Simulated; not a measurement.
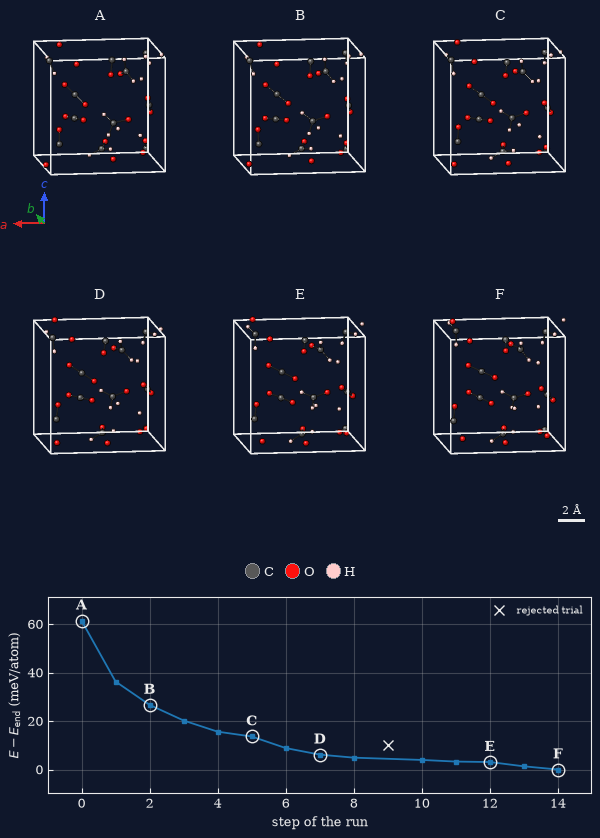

Frames of a relaxation of an amorphous cell of composition H12C11O16, marked on the history of the run. The picture is a ball-and-stick view of the cell of the calculation, seen from a free direction.

The cell holds 5 CO2 + 6 H2CO. The run prepares the start of a later molecular dynamics calculation, from a guessed geometry.

All numbers below come from DFT PBE-D3(BJ), scalar-relativistic, plane waves, PAW.

Input
```yaml
crystal:
  lattice:
    - [9.148165, 0.0, 0.0]
    - [0.0, 9.148165, 0.0]
    - [0.0, 0.0, 9.148165]
  atoms:
    - { symbol: C, position: [0.7164265, 0.4806107, 0.613452] }
    - { symbol: O, position: [0.8073059, 0.4734133, 0.7044966] }
    - { symbol: O, position: [0.6255471, 0.487808, 0.5224074] }
    - { symbol: C, position: [0.7768597, 0.9888128, 0.0931568] }
    - { symbol: O, position: [0.7784564, 0.9809569, 0.2217481] }
    - { symbol: O, position: [0.775263, 0.9966688, -0.0354344] }
    - { symbol: C, position: [0.4425347, 0.1460385, 0.9678232] }
    - { symbol: O, position: [0.4319719, 0.1498226, 1.0961746] }
    - { symbol: O, position: [0.4530975, 0.1422544, 0.8394718] }
    - { symbol: C, position: [0.6814528, 0.7413298, 0.3604666] }
    - { symbol: O, position: [0.7729767, 0.65668, 0.3929899] }
    - { symbol: O, position: [0.589929, 0.8259797, 0.3279433] }
    - { symbol: C, position: [0.0529272, 0.5854338, 0.4864951] }
    - { symbol: O, position: [0.0594232, 0.4633492, 0.4458365] }
    - { symbol: O, position: [0.0464312, 0.7075185, 0.5271538] }
    - { symbol: O, position: [0.1459172, 0.1699349, 0.2462091] }
    - { symbol: C, position: [0.159895, 0.044072, 0.2043592] }
    - { symbol: H, position: [0.0696285, -0.01667, 0.1522071] }
    - { symbol: H, position: [0.2636237, -0.0164053, 0.2162055] }
    - { symbol: O, position: [0.3099841, 0.0701027, 0.4547797] }
    - { symbol: C, position: [0.4396617, 0.0798814, 0.4251763] }
    - { symbol: H, position: [0.5259668, 0.057147, 0.5063678] }
    - { symbol: H, position: [0.4782499, 0.1120338, 0.3154737] }
    - { symbol: O, position: [0.9777397, 0.428769, 1.0134303] }
    - { symbol: C, position: [0.9664465, 0.3143821, 0.9457814] }
    - { symbol: H, position: [0.9213917, 0.3100893, 0.8339372] }
    - { symbol: H, position: [1.0006248, 0.2085083, 0.9924724] }
    - { symbol: O, position: [0.2695204, 0.808846, 0.7278835] }
    - { symbol: C, position: [0.2025956, 0.9242109, 0.7273804] }
    - { symbol: H, position: [0.1336881, 0.9580821, 0.6343107] }
    - { symbol: H, position: [0.2070473, 1.0014484, 0.8199657] }
    - { symbol: O, position: [0.4567414, 0.444263, 0.200764] }
    - { symbol: C, position: [0.4727486, 0.5495985, 0.1205363] }
    - { symbol: H, position: [0.3841817, 0.6290104, 0.1003587] }
    - { symbol: H, position: [0.576732, 0.5716357, 0.0634462] }
    - { symbol: O, position: [0.0953408, 0.6524418, 1.0593997] }
    - { symbol: C, position: [0.0664904, 0.6671155, 0.9300142] }
    - { symbol: H, position: [0.0537729, 0.775693, 0.8789586] }
    - { symbol: H, position: [0.0514218, 0.5726704, 0.8564579] }
basis:
  ecutwfc: 420.0
kpoints:
  mp_grid: { grid: [1, 1, 1] }
hamiltonian:
  xc: pbe
  dispersion: d3bj
scf:
  occupations: { method: fermi_dirac, width: 0.05 }
  lower_state_search: "off"
relax:
  f_tol: 0.3
  max_steps: 15
  adjacent_minimum: "off"
```

Launched with:
```bash
dft run input.yaml --threads 1 --pin off --max-ram 3072MiB --backend cpu --events-out ev --progress --plain --runs-dir out
```

Q: Describe the path.

A: The relaxation stopped without meeting its thresholds, so the last structure isn't shown to be converged. It used up its limit of 15 steps. After 13 accepted moves (14 points after the start) the energy has fallen by 61.4 meV per atom. Largest force component: 2 eV/Å at the start, 0.54 eV/Å at the end. The line search rejected the trial step at point 9 of the run, counted from 0. The forces were under the threshold at step 11 (counted from 0), but the run went on from there. O24 moves most: 1.42 Å roughly along [−3 1 1]. Largest moves by element: O 1.42 Å, H 1.24 Å, C 0.92 Å. The cell doesn't change. Among the contacts that change: C17–H18 1.104 → 1.133 Å, C21–H22 1.104 → 1.118 Å, C10–O11 1.179 → 1.171 Å, C17–H19 1.104 → 1.110 Å. The run took 2.8 min on 1 thread of Arm Neoverse N1, with other jobs on the host, peak memory 0.62 GiB. From step 0 to 2: O and H atoms move most (0.32 Å), energy −34.8 meV per atom. From step 2 to 5: O and H atoms move most (0.48 Å), energy −13.1 meV per atom. From step 5 to 7: H atoms move most (0.39 Å), energy −7.5 meV per atom. From step 7 to 12: H27 moves most (0.50 Å), energy −3.1 meV per atom. From step 12 to 14: O and H atoms move most (0.33 Å), energy −3.1 meV per atom.

| step | E − E(0), meV/atom | largest force component, eV/Å | note |
| --- | --- | --- | --- |
| 0 | 0.00 | 1.9880 |  |
| 1 | -25.14 | 0.9192 |  |
| 2 | -34.77 | 0.9183 |  |
| 3 | -41.23 | 0.8565 |  |
| 4 | -45.84 | 0.8510 |  |
| 5 | -47.83 | 1.3347 |  |
| 6 | -52.60 | 0.7440 |  |
| 7 | -55.30 | 0.4545 |  |
| 8 | -56.56 | 0.6270 |  |
| 9 | -51.37 | 1.4742 | rejected |
| 10 | -57.50 | 0.3653 |  |
| 11 | -58.18 | 0.2532 |  |
| 12 | -58.37 | 0.6232 |  |
| 13 | -60.13 | 0.4538 |  |
| 14 | -61.45 | 0.5449 |  |
